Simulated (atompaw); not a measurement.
## Run report: Pt, pseudopotential generation

- system: platinum (Pt, Z = 78), core [Xe] 4f14, reference valence 5d9 6s0.5 6p0.5, valence charge 10.
- method: PAW (atompaw) potential, PBEsol, scalar-relativistic, made with atompaw 4.2.0.5

Input file:
```
Pt 78
GGA-PBESOL scalarrelativistic loggrid 2001 logderivrange -3 5 201
6 6 5 4 0 0
6 0 0.5
6 1 0.5
5 2 9
0 0 0
c
c
c
c
c
v
c
c
c
c
v
c
c
v
c
3
3.00 2.60 2.20 2.55
y
4.9
n
y
4.95
n
y
1.88
n
y
0.4
y
2.9
n
custom polynom2 7 10 vanderbiltortho sinc
bessel
2.70
2.70
3.00
3.00
1.75
3.00
3.00
3.00
```

The lines that ask for output files, and the closing END, are left off the end of the input.

Hardware: 1 CPU thread, shared host.

Command:
```bash
atompaw < Pt.input > Pt.log
```

Output:
```
 Completed calculations for Pt (AE)

 Exchange-correlation type: GGA, Perdew-Burke-Ernzerhof modified (PBEsol)

 Radial integration grid is logarithmic
 r0 =   8.7953405E-05 h =   6.8603656E-03   n =      2001 rmax =   8.0000000E+01

 Scalar relativistic calculation

 AEatom converged in  38 iterations
   nz     =  78.00
   delta  =       6.986353932091E-15

 All Electron Orbital energies:
  n  l      occupancy      energy
  1  0      2.0000000E+00 -5.7632083E+03
  2  0      2.0000000E+00 -1.0125204E+03
  3  0      2.0000000E+00 -2.3787955E+02
  4  0      2.0000000E+00 -5.1153631E+01
  5  0      2.0000000E+00 -7.5682776E+00
  6  0      5.0000000E-01 -4.7765973E-01
  2  1      6.0000000E+00 -8.7750161E+02
  3  1      6.0000000E+00 -1.9856984E+02
  4  1      6.0000000E+00 -3.8263455E+01
  5  1      6.0000000E+00 -4.2000573E+00
  6  1      5.0000000E-01 -9.9601232E-02
  3  2      1.0000000E+01 -1.5595578E+02
  4  2      1.0000000E+01 -2.2619574E+01
  5  2      9.0000000E+00 -5.3072995E-01
  4  3      1.4000000E+01 -5.2341828E+00

 Total energy
   Total                    :   -36816.54575510673749

 ---
 Completed calculations for Pt (SC)

 Exchange-correlation type: GGA, Perdew-Burke-Ernzerhof modified (PBEsol)

 Radial integration grid is logarithmic
 r0 =   8.7953405E-05 h =   6.8603656E-03   n =      2001 rmax =   8.0000000E+01

 Scalar relativistic calculation

 SCatom converged in   8 iterations
   nz     =  78.00
   delta  =       1.882397872613E-15

 Valence Electron Orbital energies:
  n  l      occupancy      energy
   6  0      5.0000000E-01 -4.7765973E-01
   6  1      5.0000000E-01 -9.9601232E-02
   5  2      9.0000000E+00 -5.3072995E-01

 Total energy
   Total                    :   -36816.54575508322887
   Valence                  :     -736.35909429280150

 PAW parameters:
       lmax =            3
         rc =    3.0124201792724921
        irc =         1523
   rc_shape =    2.6082294014027063
    rc_vloc =    2.2122648108358112
    rc_core =    2.5550960169590300
   Vloc: truncated form - Vps(r)=A.sin(qr)/r for r<rc
   Projector type: improved polynomial pseudization + Vanderbilt ortho.
   Sinc^2 compensation charge shape zeroed at   2.6082E+00

 Number of basis functions     8
 No.   n  nodes  l      Energy         Cp coeff         Occ
  1    6    5    0   -0.4776597E+00  0.1431226E+01  0.5000000E+00
  2  999    6    0    0.4900000E+01  0.3339002E+00  0.0000000E+00
  3    6    4    1   -0.9960123E-01  0.7233920E+01  0.5000000E+00
  4  999    5    1    0.4950000E+01  0.6858961E+00  0.0000000E+00
  5    5    2    2   -0.5307299E+00 -0.8047114E+00  0.9000000E+01
  6  999    3    2    0.1880000E+01  0.1523081E+01  0.0000000E+00
  7  999    1    3    0.4000000E+00 -0.9518685E+01  0.0000000E+00
  8  999    2    3    0.2900000E+01 -0.4284227E-02  0.0000000E+00

 Eigenvalues of overlap operator (in the basis of projectors):
    1        1.68400901E-02
    2        5.25272605E-01
    3        1.16185144E+00
    4        2.88938368E+00
    5        1.88144084E+01
    6        8.05735470E+01
    7        1.03343028E+02
    8        2.22656786E+02

 Orbital leakage outside PAW augmentation regions
   orb  is_core?  %out_of_sphere
   1 0    T           0.00
   2 0    T           0.00
   3 0    T           0.00
   4 0    T           0.00
   5 0    T           0.00
   6 0    F          38.29
   2 1    T           0.00
   3 1    T           0.00
   4 1    T           0.00
   5 1    T           0.05
   6 1    F          80.31
   3 2    T           0.00
   4 2    T           0.00
   5 2    F           6.06
   4 3    T           0.00

 Summary of PAW energies
   Total valence energy     :   -736.35905565654673
   Smooth energy            :     29.94179914679042
   One center               :   -766.30085480333719
   Smooth kinetic           :     28.48069497301017
   Vloc energy              :      3.64348197723835
   Smooth exch-corr         :     -7.09971127485776
   One-center xc            :   -690.87561591220856
```

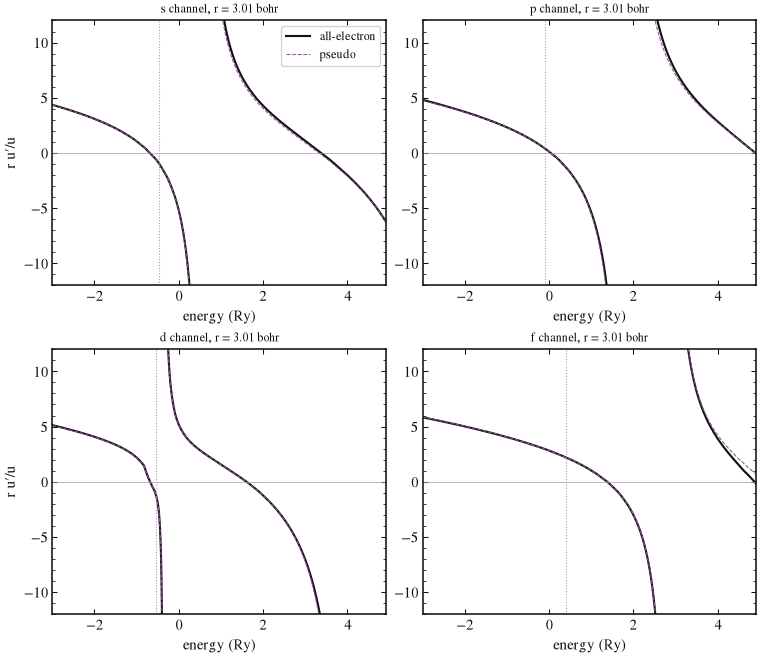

Logarithmic derivatives r u′/u at the test radius against energy, all-electron atom (solid) and pseudo-atom (dashed). Here u = r R(r). The dotted line marks the reference energy of the channel.

- Ghost states: the plot shows none: pseudo and all-electron curves have the same branches in all channels drawn. The separate test gives: no ghost state below the valence levels in the s, p, d, f channels.
- Zeros of the logarithmic derivative: s: all-electron -0.7 and 3.4 Ry, pseudo -0.7 and 3.3 Ry; p: all-electron 0.0 and 4.9 Ry, pseudo 0.0 and 4.9 Ry; d: all-electron -0.7 and 1.6 Ry, pseudo -0.7 and 1.6 Ry; f: all-electron 1.4 and 4.9 Ry, pseudo 1.4 Ry.

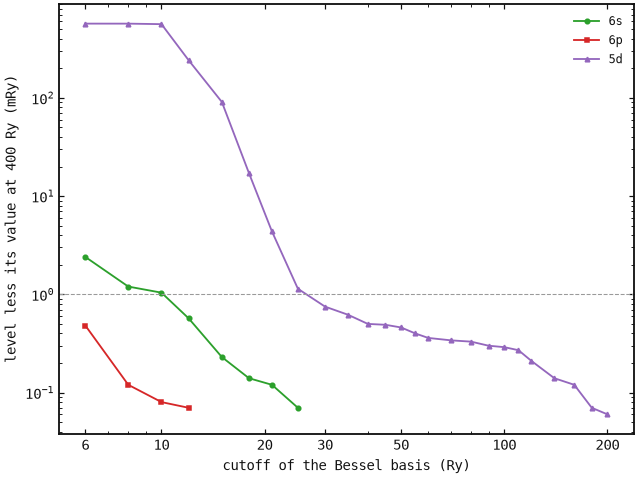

The pseudo-atom Hamiltonian at the reference potential is diagonalised in spherical Bessel functions (20 bohr box) up to the cutoff. Curves: distance of each valence level from its value at 400 Ry.

- Hardest occupied shell: 5d: its level needs 30 Ry to come within 1 mRy, against 12 Ry for 6s.
- Cutoffs from which each level stays within 1 mRy: 6s: 12 Ry; 6p: 6 Ry or less; 5d: 30 Ry.
- Cutoffs for 10 and 1 mRy in the occupation-weighted sum of levels: 30 Ry and 180 Ry, on the ladder of cutoffs that was run.

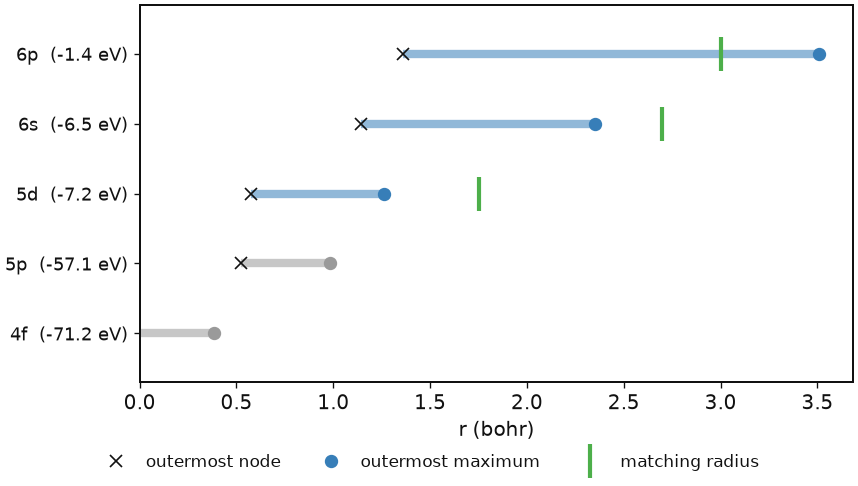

Outer shells of the all-electron reference atom: each bar runs from the outermost node (or the nucleus) to the outermost maximum of u(r); the tick is the radius chosen for the pseudo-wave. Shells without a tick have no pseudo-wave of their own. Levels, nodes and maxima are from ld1.x, scalar-relativistic.

- Radii against the shells: 5d: 1.75 bohr, outside the maximum; 6s: 2.70 bohr, outside the maximum; 6p: 3.00 bohr, between node and maximum.

Summary:

- outcome: generated
- cutoffs needed: 30 Ry and 180 Ry (the cutoffs, on a coarse ladder, from which the occupation-weighted sum of valence levels, in a spherical-Bessel basis at the reference potential, stays within 10 and 1 mRy of its value at 400 Ry); ghost states and empty shells don't enter this sum
- ghost test: no ghost state below the valence levels in the s, p, d, f channels (spherical-Bessel basis up to 400 Ry, 20 bohr box)
- lowest eigenvalue of the overlap operator S in a Bessel basis (separate test): 0.58 (d channel)
- overlap eigenvalues printed by atompaw (projector basis): 0.0168, 0.525, 1.16, 2.89, 18.8, 80.6, 103, 223
- share of each valence orbital outside the PAW sphere: 6s 38 %, 6p 80 %, 5d 6 %
- range over which the phases arctan(r u′/u) at the test radius agree within 0.05 rad (a looser test near the poles than one of phase shifts): s: up to about 2.8 Ry; p: over the whole range computed; d: over the whole range computed; f: up to about 4.2 Ry
- valence energy, all-electron and PAW: −736.3591 and −736.3591 Ry
- wall time: 9.9 s
